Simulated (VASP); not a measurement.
# AgCl: excitons from the Bethe-Salpeter equation

Wanted: the lowest vertical excitons of AgCl and its absorption. The cell is of the rock-salt type, one of the forms listed for this formula. The start joins lattice constants measured in a paper with the fractional positions of a database entry.

Program: VASP 6.6.1. Level of theory: PBE; plane waves and PAW (Ag, Cl), in the first sound run; inputs show where later runs differ. Results are calculated unless marked as measured.

### 1. Set-up

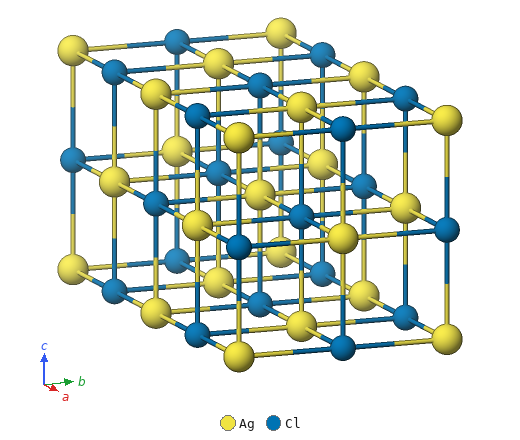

The starting structure, seen slightly off an axis (silver yellow, chlorine blue). 2×1×1 cells are drawn. This picture shows the conventional cell, with its axes. Some periodic images of atoms are drawn too.

### 2. Relaxation

The atoms are relaxed first inside the given cell, which is kept (ISIF = 2), since band edges depend on the positions.

INCAR

```
SYSTEM = AgCl
PREC = Accurate
ENCUT = 400
EDIFF = 1E-06
NELM = 100
ISMEAR = 0
SIGMA = 0.05
LREAL = .FALSE.
ALGO = Normal
GGA = PE
NBANDS = 15
LASPH = .TRUE.
LWAVE = .FALSE.
LCHARG = .FALSE.
KPAR = 8
IBRION = 2
NSW = 60
ISIF = 2
EDIFFG = -0.01
```

POSCAR

```
AgCl
1.0
    0.0000000000      2.7985000000      2.7985000000
    2.7985000000      0.0000000000      2.7985000000
    2.7985000000      2.7985000000      0.0000000000
Ag Cl
1 1
Direct
    0.0000000000      0.0000000000      0.0000000000
    0.5000000000      0.5000000000      0.5000000000
```

KPOINTS

```
Automatic mesh
0
Gamma
6 6 6
0 0 0
```

PAW data sets: Ag and Cl (PBE family, release 64).

Run with:

```bash
$ mpirun -np 8 vasp_std
```

The program printed:

```text
[banner, memory and clock lines left out]
running    8 mpi-ranks, on    1 nodes
 distrk:  each k-point on    1 cores,    8 groups
 distr:  one band on    1 cores,    1 groups

 POSCAR found type information on POSCAR AgCl
 POSCAR found :  2 types and       2 ions
|                                                                             |
|           W    W    AA    RRRRR   N    N  II  N    N   GGGG   !!!           |
|           W    W   A  A   R    R  NN   N  II  NN   N  G    G  !!!           |
|           W    W  A    A  R    R  N N  N  II  N N  N  G       !!!           |
|           W WW W  AAAAAA  RRRRR   N  N N  II  N  N N  G  GGG   !            |
|           WW  WW  A    A  R   R   N   NN  II  N   NN  G    G                |
|           W    W  A    A  R    R  N    N  II  N    N   GGGG   !!!           |
|                                                                             |
|     For optimal performance we recommend to set                             |
|       NCORE = 2 up to number-of-cores-per-socket                            |
|     NCORE specifies how many cores store one orbital (NPAR=cpu/NCORE).      |
|     This setting can greatly improve the performance of VASP for DFT.       |
|     The default, NCORE=1 might be grossly inefficient on modern             |
|     multi-core architectures or massively parallel machines. Do your        |
|     Unfortunately you need to use the default for GW and RPA                |
|     calculations (for HF NCORE is supported but not extensively tested      |
|     yet).                                                                   |
|                                                                             |

 LDA part: xc-table for (Slater+PW92), standard interpolation
 POSCAR, INCAR and KPOINTS ok, starting setup
 FFT: planning ... GRIDC
 FFT: planning ... GRID_SOFT
 FFT: planning ... GRID
 WAVECAR not read
 entering main loop
       N       E                     dE             d eps       ncg     rms          rms(c)
DAV:   1     0.825818521921E+02    0.82582E+02   -0.75163E+03   504   0.863E+02
DAV:   2    -0.267944117968E+01   -0.85261E+02   -0.79728E+02   578   0.204E+02
DAV:   3    -0.556866959742E+01   -0.28892E+01   -0.28815E+01   585   0.397E+01
DAV:   4    -0.558913565603E+01   -0.20466E-01   -0.20464E-01   634   0.368E+00
DAV:   5    -0.558941295827E+01   -0.27730E-03   -0.27730E-03   578   0.413E-01    0.568E+00
DAV:   6    -0.540484177946E+01    0.18457E+00   -0.27226E-01   601   0.680E+00    0.371E+00
DAV:   7    -0.540087765183E+01    0.39641E-02   -0.97358E-02   599   0.218E+00    0.190E+00
DAV:   8    -0.540023954286E+01    0.63811E-03   -0.50549E-03   571   0.756E-01    0.311E-01
DAV:   9    -0.540031914116E+01   -0.79598E-04   -0.52947E-04   585   0.310E-01    0.467E-02
DAV:  10    -0.540039253563E+01   -0.73394E-04   -0.11535E-04   571   0.965E-02    0.314E-02
DAV:  11    -0.540039638234E+01   -0.38467E-05   -0.40608E-06   627   0.148E-02    0.329E-03
DAV:  12    -0.540039640646E+01   -0.24123E-07   -0.23148E-07   401   0.476E-03
   1 F= -.54003964E+01 E0= -.54003964E+01  d E =-.540040E+01
 curvature:   0.00 expect dE= 0.000E+00 dE for cont linesearch  0.000E+00
 trial: gam= 0.00000 g(F)=  0.118E-59 g(S)=  0.000E+00 ort = 0.000E+00 (trialstep = 0.100E+01)
 search vector abs. value=  0.100E-09
 reached required accuracy - stopping structural energy minimisation
```

Run time: 2.6 s. Hardware: 8 MPI ranks of AMD EPYC 9R45, shared host; peak memory 1.1 GiB; 16 s of CPU time.

The logs omit lines about the potential files and the build; timing stands in the text.

From OUTCAR (step 2):

```text
ion  position               nearest neighbor table
   1  0.000  0.000  0.000-   2 2.80   2 2.80   2 2.80   2 2.80   2 2.80   2 2.80
   2  0.500  0.500  0.500-   1 2.80   1 2.80   1 2.80   1 2.80   1 2.80   1 2.80

  LATTYP: Found a face centered cubic cell.
 ALAT       =     5.5970000000

 Subroutine GETGRP returns: Found 48 space group operations
 (whereof 48 operations were pure point group operations)

The static configuration has the point symmetry O_h .

 Found     16 irreducible k-points:

   k-points           NKPTS =     16   k-points in BZ     NKDIM =     16   number of bands    NBANDS=     15

   dimension x,y,z NGX =    28 NGY =   28 NGZ =   28
   dimension x,y,z NGXF=    56 NGYF=   56 NGZF=   56

   ENCUT  =  400.0 eV  29.40 Ry    5.42 a.u.   6.45  6.45  6.45*2*pi/ulx,y,z

   NELECT =      18.0000    total number of electrons

 k-points in reciprocal lattice and weights: Automatic mesh
   0.00000000  0.00000000  0.00000000       0.005
   0.16666667  0.00000000  0.00000000       0.037
   0.33333333  0.00000000  0.00000000       0.037
   0.50000000  0.00000000  0.00000000       0.019
   0.16666667  0.16666667  0.00000000       0.028
   0.33333333  0.16666667  0.00000000       0.111
   0.50000000  0.16666667  0.00000000       0.111
  -0.33333333  0.16666667  0.00000000       0.111
  -0.16666667  0.16666667  0.00000000       0.056
[...]
-0.33333333  0.33333333  0.16666667       0.111
  -0.33333333  0.50000000  0.16666667       0.056

 average (electrostatic) potential at core
       1 -73.3863       2 -91.7150

 E-fermi :   3.6970

 k-point     1 :       0.0000    0.0000    0.0000
  band No.  band energies     occupation
    ...
      5       1.1831      2.00000
      6       1.1831      2.00000
      7       1.2673      2.00000
      8       1.2673      2.00000
      9       1.2673      2.00000
     10       4.3925      0.00000
     11      14.3423      0.00000
     12      14.3423      0.00000
     13      14.3423      0.00000
     14      15.8999      0.00000
    ...

 k-point     2 :       0.1667    0.0000    0.0000
  band No.  band energies     occupation
    ...
      5       1.2286      2.00000
      6       1.2286      2.00000
      7       1.4605      2.00000
      8       2.2437      2.00000
      9       2.2437      2.00000
     10       5.5046      0.00000
     11      12.3842      0.00000
     12      13.5971      0.00000
     13      13.5971      0.00000
     14      15.4278      0.00000
    ...

 k-point     3 :       0.3333    0.0000    0.0000
  band No.  band energies     occupation
    ...
      5       1.3975      2.00000
      6       1.3975      2.00000
      7       1.6647      2.00000
      8       3.1129      2.00000
      9       3.1129      2.00000
     10       7.1574      0.00000
     11      10.4674      0.00000
     12      11.8974      0.00000
     13      11.8974      0.00000
     14      16.1465      0.00000
    ...

  Total        0.0101905      0.0101905      0.0101905      0.0000000     -0.0000000      0.0000000
  in kB        0.3724774      0.3724774      0.3724774      0.0000000     -0.0000000      0.0000000
  external PRESSURE =       0.3724774 kB  Pullay stress =       0.0000000 kB

  energy-cutoff  :      400.00
  volume of cell :       43.83
      direct lattice vectors                 reciprocal lattice vectors
     0.000000000  2.798500000  2.798500000    -0.178667143  0.178667143  0.178667143
     2.798500000  0.000000000  2.798500000     0.178667143 -0.178667143  0.178667143
     2.798500000  2.798500000  0.000000000     0.178667143  0.178667143 -0.178667143

 POSITION                                       TOTAL-FORCE (eV/Angst)
 -----------------------------------------------------------------------------------
      0.00000      0.00000      0.00000         0.000000      0.000000      0.000000
      2.79850      2.79850      2.79850        -0.000000     -0.000000     -0.000000
 -----------------------------------------------------------------------------------
    total drift:                                0.000000      0.000000      0.000000

  FREE ENERGIE OF THE ION-ELECTRON SYSTEM (eV)
  ---------------------------------------------------
  free  energy   TOTEN  =        -5.4003964065 eV

  energy  without entropy=       -5.4003964065  energy(sigma->0) =       -5.40039641

 reached required accuracy - stopping structural energy minimisation

[... 3 further parts left out ...]
```

CONTCAR:

```
AgCl
   1.00000000000000
     0.0000000000000000    2.7985000000000002    2.7985000000000002
     2.7985000000000002    0.0000000000000000    2.7985000000000002
     2.7985000000000002    2.7985000000000002    0.0000000000000000
  Ag              Cl
     1     1
Direct
     0.0000000000000000    0.0000000000000000    0.0000000000000000
     0.5000000000000000    0.5000000000000000    0.5000000000000000
```

The run keeps the 48 symmetry operations of its start, so it cannot find a distortion of lower symmetry.

The forces vanish from the start, and no atom moves.

Numbers from this step:

* free energy (TOTEN): -5.400 eV
* Fermi energy: 3.697 eV
* pressure: 0.03725 GPa

The forces stay under 1e-4 eV/Å.

### 3. Ground state

This step: PBE; plane waves and PAW (Ag_GW, Cl_GW) (VASP 6.6.1).

The orbitals come from a self-consistent PBE run with a tight EDIFF and a narrow smearing. KPOINTS_OPT adds the bands along a path, which shows whether the mesh holds the band edges.

INCAR

```
SYSTEM = AgCl
PREC = Accurate
ENCUT = 300
EDIFF = 1E-08
NELM = 100
ISMEAR = 0
SIGMA = 0.01
LREAL = .FALSE.
ALGO = Normal
GGA = PE
NBANDS = 15
LASPH = .TRUE.
LORBIT = 11
LWAVE = .TRUE.
LCHARG = .FALSE.
KPAR = 8
```

POSCAR is that of step 2.

KPOINTS is that of step 2.

KPOINTS_OPT

```
Line mode
12
Line-mode
Reciprocal
  0.00000000   0.00000000   0.00000000 GAMMA
  0.50000000   0.00000000   0.50000000 X

  0.50000000   0.00000000   0.50000000 X
  0.50000000   0.25000000   0.75000000 W

  0.50000000   0.25000000   0.75000000 W
  0.37500000   0.37500000   0.75000000 K

  0.37500000   0.37500000   0.75000000 K
  0.00000000   0.00000000   0.00000000 GAMMA

  0.00000000   0.00000000   0.00000000 GAMMA
  0.50000000   0.50000000   0.50000000 L

  0.50000000   0.50000000   0.50000000 L
  0.62500000   0.25000000   0.62500000 U

  0.62500000   0.25000000   0.62500000 U
  0.50000000   0.25000000   0.75000000 W

  0.50000000   0.25000000   0.75000000 W
  0.50000000   0.50000000   0.50000000 L

  0.50000000   0.50000000   0.50000000 L
  0.37500000   0.37500000   0.75000000 K

  0.62500000   0.25000000   0.62500000 U
  0.50000000   0.00000000   0.50000000 X
```

Potentials, in the order of the species: Ag_GW and Cl_GW (PBE family, release 64).

Run with:

```bash
$ mpirun -np 8 vasp_std
```

The program printed:

```text
[banner, memory and clock lines left out]
running    8 mpi-ranks, on    1 nodes
 distrk:  each k-point on    1 cores,    8 groups
 distr:  one band on    1 cores,    1 groups

 POSCAR found type information on POSCAR AgCl
 POSCAR found :  2 types and       2 ions
 [... a notice as in an earlier step ...]

 LDA part: xc-table for (Slater+PW92), standard interpolation
 POSCAR, INCAR and KPOINTS ok, starting setup
 FFT: planning ... GRIDC
 FFT: planning ... GRID_SOFT
 FFT: planning ... GRID
 WAVECAR not read
 entering main loop
       N       E                     dE             d eps       ncg     rms          rms(c)
DAV:   1     0.811234370904E+02    0.81123E+02   -0.58922E+03   480   0.677E+02
DAV:   2    -0.235631547966E+01   -0.83480E+02   -0.77958E+02   606   0.203E+02
DAV:   3    -0.551250009302E+01   -0.31562E+01   -0.31495E+01   641   0.443E+01
DAV:   4    -0.559348205713E+01   -0.80982E-01   -0.80956E-01   689   0.586E+00
DAV:   5    -0.559626428552E+01   -0.27822E-02   -0.27817E-02   652   0.115E+00    0.388E+00
DAV:   6    -0.541227173391E+01    0.18399E+00   -0.26467E-01   606   0.734E+00    0.318E+00
DAV:   7    -0.540612206194E+01    0.61497E-02   -0.90231E-02   620   0.223E+00    0.159E+00
DAV:   8    -0.540536383344E+01    0.75823E-03   -0.64597E-03   641   0.962E-01    0.259E-01
DAV:   9    -0.540542070630E+01   -0.56873E-04   -0.71463E-04   698   0.390E-01    0.352E-02
DAV:  10    -0.540550819466E+01   -0.87488E-04   -0.22278E-04   609   0.155E-01    0.373E-02
DAV:  11    -0.540551252192E+01   -0.43273E-05   -0.22224E-05   776   0.349E-02    0.607E-03
DAV:  12    -0.540551244869E+01    0.73230E-07   -0.12165E-06   636   0.977E-03    0.153E-03
DAV:  13    -0.540551233173E+01    0.11696E-06   -0.25523E-07   613   0.575E-03    0.455E-04
DAV:  14    -0.540551229686E+01    0.34867E-07   -0.40755E-08   634   0.144E-03    0.190E-04
DAV:  15    -0.540551231297E+01   -0.16112E-07   -0.23428E-09   429   0.411E-04    0.130E-04
DAV:  16    -0.540551231107E+01    0.19006E-08   -0.46896E-10   380   0.248E-04
   1 F= -.54055123E+01 E0= -.54055123E+01  d E =-.178542E-20
 Start KPOINTS_OPT (optional k-point list driver)
k-point batch [1-16\120]
       N       E                     dE             ncg
DAV:   1     0.126861701391E+04   -0.40774E+04      480
DAV:   2    -0.737351327603E+02   -0.13424E+04      613
DAV:   3    -0.121498671856E+03   -0.47764E+02      593
DAV:   4    -0.122833766162E+03   -0.13351E+01      735
DAV:   5    -0.122876265852E+03   -0.42500E-01      612
DAV:   6    -0.122878457314E+03   -0.21915E-02      782
DAV:   7    -0.122878467978E+03   -0.10664E-04      625
DAV:   8    -0.122878468065E+03   -0.87115E-07      668
DAV:   9    -0.122878468068E+03   -0.23309E-08      492
[...]
k-point batch [113-120\120]
       N       E                     dE             ncg
DAV:   1     0.467087577531E+04   -0.34341E+04      240
DAV:   2     0.404940277864E+04   -0.62147E+03      310
DAV:   3     0.402775521307E+04   -0.21648E+02      303
DAV:   4     0.402720223164E+04   -0.55298E+00      348
DAV:   5     0.402716854448E+04   -0.33687E-01      304
DAV:   6     0.402716355209E+04   -0.49924E-02      426
DAV:   7     0.402716354040E+04   -0.11688E-04      326
DAV:   8     0.402716354028E+04   -0.11882E-06      355
DAV:   9     0.402716354028E+04   -0.15743E-08      225
 writing wavefunctions
```

It took 6 s on 8 MPI ranks; peak memory 1.1 GiB.

From OUTCAR (step 3):

```text
The static configuration has the point symmetry O_h .

 Found     16 irreducible k-points:

   dimension x,y,z NGX =    24 NGY =   24 NGZ =   24
   dimension x,y,z NGXF=    48 NGYF=   48 NGZF=   48

   ENCUT  =  300.0 eV  22.05 Ry    4.70 a.u.   5.59  5.59  5.59*2*pi/ulx,y,z

   NELECT =      18.0000    total number of electrons

 E-fermi :   3.4465

 k-point     1 :       0.0000    0.0000    0.0000
  band No.  band energies     occupation
    ...
      5       1.0912      2.00000
      6       1.0912      2.00000
      7       1.1656      2.00000
      8       1.1656      2.00000
      9       1.1656      2.00000
     10       4.2851      0.00000
     11      14.1349      0.00000
     12      14.1349      0.00000
     13      14.1349      0.00000
     14      15.7976      0.00000
    ...

 k-point     2 :       0.1667    0.0000    0.0000
  band No.  band energies     occupation
    ...
      5       1.1370      2.00000
      6       1.1370      2.00000
      7       1.3666      2.00000
      8       2.1475      2.00000
      9       2.1475      2.00000
     10       5.3981      0.00000
     11      12.2439      0.00000
     12      13.4266      0.00000
     13      13.4266      0.00000
     14      15.2081      0.00000
    ...

  Total       -0.0429681     -0.0429681     -0.0429681     -0.0000000      0.0000000      0.0000000
  in kB       -1.5705460     -1.5705460     -1.5705460     -0.0000000      0.0000000      0.0000000
  external PRESSURE =      -1.5705460 kB  Pullay stress =       0.0000000 kB

  energy-cutoff  :      300.00
  volume of cell :       43.83
      direct lattice vectors                 reciprocal lattice vectors
     0.000000000  2.798500000  2.798500000    -0.178667143  0.178667143  0.178667143
     2.798500000  0.000000000  2.798500000     0.178667143 -0.178667143  0.178667143
     2.798500000  2.798500000  0.000000000     0.178667143  0.178667143 -0.178667143

 POSITION                                       TOTAL-FORCE (eV/Angst)
 -----------------------------------------------------------------------------------
      0.00000      0.00000      0.00000         0.000000     -0.000000     -0.000000
      2.79850      2.79850      2.79850        -0.000000      0.000000      0.000000
 -----------------------------------------------------------------------------------
    total drift:                                0.000000     -0.000000     -0.000000

  FREE ENERGIE OF THE ION-ELECTRON SYSTEM (eV)
  ---------------------------------------------------
  free  energy   TOTEN  =        -5.4055123111 eV

  energy  without entropy=       -5.4055123111  energy(sigma->0) =       -5.40551231

 total charge
# of ion       s       p       d       f       tot
--------------------------------------------------
    1        0.226   0.175   9.505   0.015   9.921
    2        1.596   3.434   0.025   0.000   5.055
--------------------------------------------------
tot          1.822   3.609   9.530   0.015  14.976

[... 5 parts as in an earlier step ...]

[... 5 further parts left out ...]
```

Numbers from this step:

| Property | Result |
| --- | --- |
| free energy (TOTEN) | -5.406 eV |
| Fermi energy | 3.446 eV |
| pressure | -0.1571 GPa |
| least gap on mesh and path | 0.9013 eV |
| least direct gap on mesh and path | 2.914 eV |

The highest empty bands on the path are converged less tightly, to about 0.1 eV. Electronic bands along the path, in eV, zero at the valence-band top; v1 is the highest filled band, c1 the lowest empty one:

```
    point     v4     v3     v2     v1    c1     c2     c3     c4
        Γ  -2.29  -2.22  -2.22  -2.22  0.90  10.75  10.75  10.75
        X  -2.12  -1.88  -1.88  -1.81  2.41   8.02   8.53  11.36
        W  -1.90  -1.89  -1.88  -1.12  4.14   7.86   7.86   7.97
        K  -1.93  -1.77  -1.59  -0.99  3.60   7.24   8.07   9.71
        Γ  -2.29  -2.22  -2.22  -2.22  0.90  10.75  10.75  10.75
        L  -1.99  -1.69   0.00   0.00  4.30   6.37   7.67   7.67
        U  -1.93  -1.77  -1.59  -0.99  3.60   7.24   8.07   9.71
        W  -1.90  -1.89  -1.88  -1.12  4.14   7.86   7.86   7.97
        L  -1.99  -1.69   0.00   0.00  4.30   6.37   7.67   7.67
        K  -1.93  -1.77  -1.59  -0.99  3.60   7.24   8.07   9.71
jump to U  -1.93  -1.77  -1.59  -0.99  3.60   7.24   8.07   9.71
        X  -2.12  -1.88  -1.88  -1.81  2.41   8.02   8.53  11.36
```

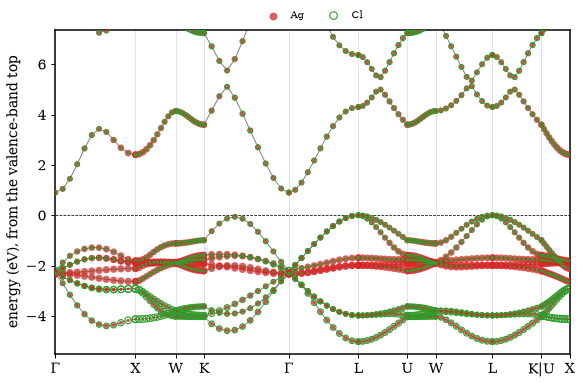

Electronic bands along the path; dots are coloured as in the legend, and their area grows with the weight.

The cell has a gap of 0.901 eV on mesh and path. Spin-orbit coupling is left out, which can shift or reorder these edges.

(Part 1 of 4 ends here.)

[Lines on the potential files, build, host, timing and source positions are cut from VASP's logs without a mark.]

[Logs are printed without paths, hosts, clocks, repeated set-up lines and the standing remarks that a program may print on its own settings, such as how far it seeks lower states.]

[Hosts, paths, dates, database ids (printed as entryN), source tags and the programs' standing remarks are cut or masked in the printed files.]

[Pressures printed for these runs are not shown converged in the cutoff: they can be off by several GPa and have the wrong sign.]

[In band tables of VASP the shares of atoms and orbitals are scaled to a sum of 1 inside the atoms' spheres.]
